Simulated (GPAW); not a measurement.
# Electron bands of TiS₂

A single layer of TiS₂ with a hexagonal cell, 3.0 Å from its lowest to its highest nuclei, a = 3.255 Å in the plane. These bands were taken from an LDA calculation by GPAW (a plane-wave cutoff of 450 eV). Dots are the computed points. Zero is the top of the valence band.

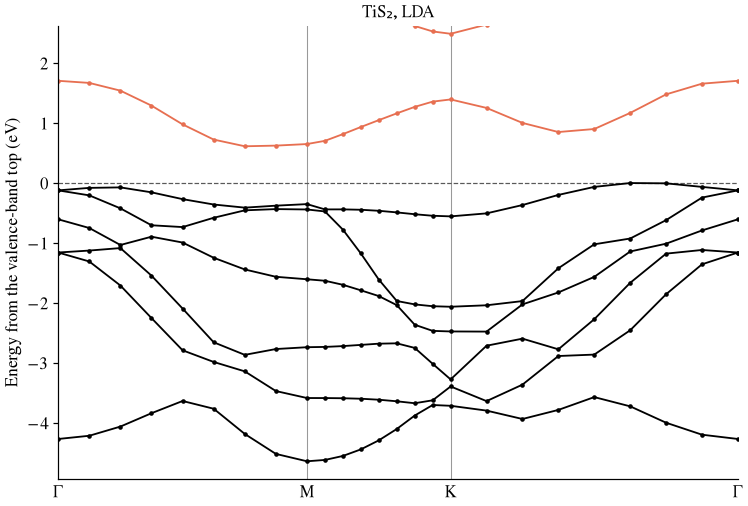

## Questions

1. Where on the path is the highest filled state?
2. Where does the lowest empty state lie?
3. Is the gap on this path direct, and how large is it?

## Answers

1. Between Γ and K (about 38 % of the way from Γ).
2. Between M and Γ (about 25 % of the way from M).
3. Indirect, 0.61 eV; the smallest vertical gap is 0.97 eV.

Gaps from LDA tend to fall short of measured ones, often by a third or more.

Measured cost of this study's runs, whether or not they are used above (GPAW, LDA, TiS2, 3 atoms, cutoff 450 eV), all on 4 MPI ranks of Arm Neoverse V1, shared host:

| run | k-mesh | wall time |
| --- | --- | --- |
| SCF | 12×12×1 | 7.4 s |
| bands | – | 7.5 s |

Each time is that of one step. Some steps read the files of earlier runs, which need not all be listed here.
